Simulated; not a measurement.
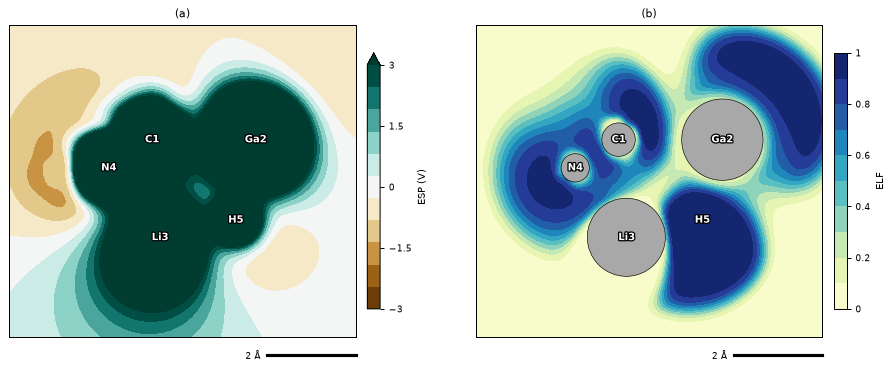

CHGaLiN. (a) molecular electrostatic potential; (b) electron localisation function on the molecular plane. Grey discs cover the atomic cores in the ELF map.

Geometry: B3LYP-D4/def2-TZVP.

The calculation used an electronic-structure code, isolated molecule in a Gaussian basis; Kohn-Sham density functional theory, functional PBE0.

Input

```
crystal:
  periodic: [false, false, false]
  atoms:
    - {symbol: C, position_ang: [-0.961870, 0.423751, -0.328425]}
    - {symbol: Ga, position_ang: [-0.889051, -0.125370, 1.943415]}
    - {symbol: Li, position_ang: [-0.187496, -1.615757, -0.665928]}
    - {symbol: N, position_ang: [-0.770191, 0.075947, -1.424180]}
    - {symbol: H, position_ang: [-0.270581, -1.663401, 1.086738]}
basis:
  gaussian:
    orbitals: def2-TZVPD
hamiltonian:
  xc: {name: PBE0}
output: {forces: true, orbitals: {seedname: orbitals}}
```

Command:

```sh
dft run input.yaml --threads 2 --pin off --max-ram 4350MiB --events-out events.jsonl --progress --plain --runs-dir runs
```

Read the bonding off the picture.

Answer. The section cuts through C, Ga, Li, N and H sites. C–N (1.17 Å): the ELF peaks at about 0.90 between the atoms; a short, multiple covalent bond. Li–N (1.94 Å): the ELF peaks at about 0.80 in the valence shell of N, 0.7 Å from its nucleus, and falls to about 0.05 next to Li: a largely ionic contact. C–Li (2.21 Å): the ELF peaks at about 0.70 in the valence shell of C, 0.7 Å from its nucleus, and is about 0.55 at the midpoint. C–Ga (2.34 Å): the ELF peaks at about 0.95 in the valence shell of C, 0.7 Å from its nucleus, and is about 0.40 at the midpoint. Li–H (1.76 Å): the ELF climbs to about 1 towards the hydrogen. Outside the dense part of the molecule the potential is most negative (−1.5 V) near N4.

Run time: the run behind this (5 atoms in its input) took 3.9 s of wall time on 2 threads of Arm Neoverse V1. The host was shared with other jobs. The program was a development build.
